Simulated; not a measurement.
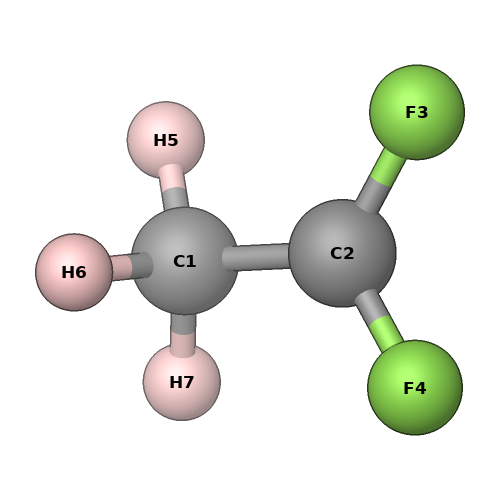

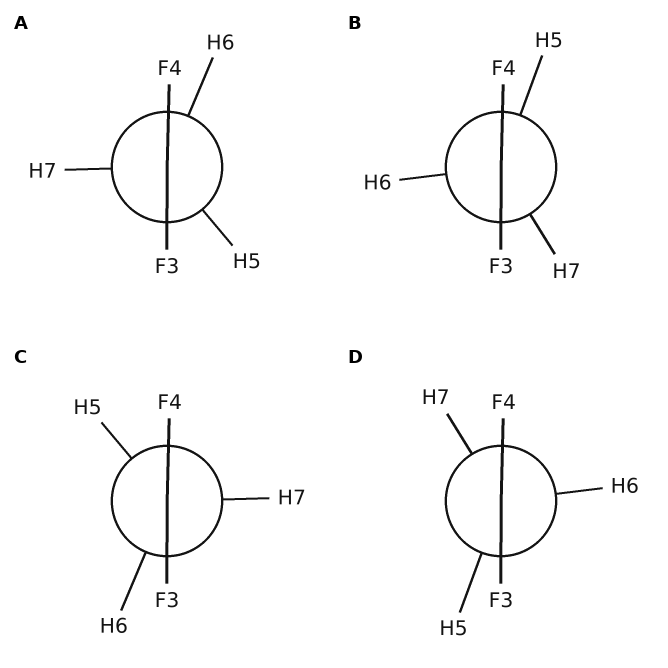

Atoms fade into the background with distance from the viewer. Bonds that would overlap in a projection are set slightly apart. The species has charge +1 and is a spin singlet. Computed geometry: PBE-D4/def2-SVP optimisation. No frequency run is at hand to confirm it as a minimum.

**Which Newman projection shows the view along C2–C1, with C2 in front?**

D. The torsion angle F3–C2–C1–H5 is 20°, synperiplanar.

Timing: the calculation behind this (7 atoms in its input) needed 13 s on 2 threads of Arm Neoverse V1. The host was shared with other jobs. The program was a development build.
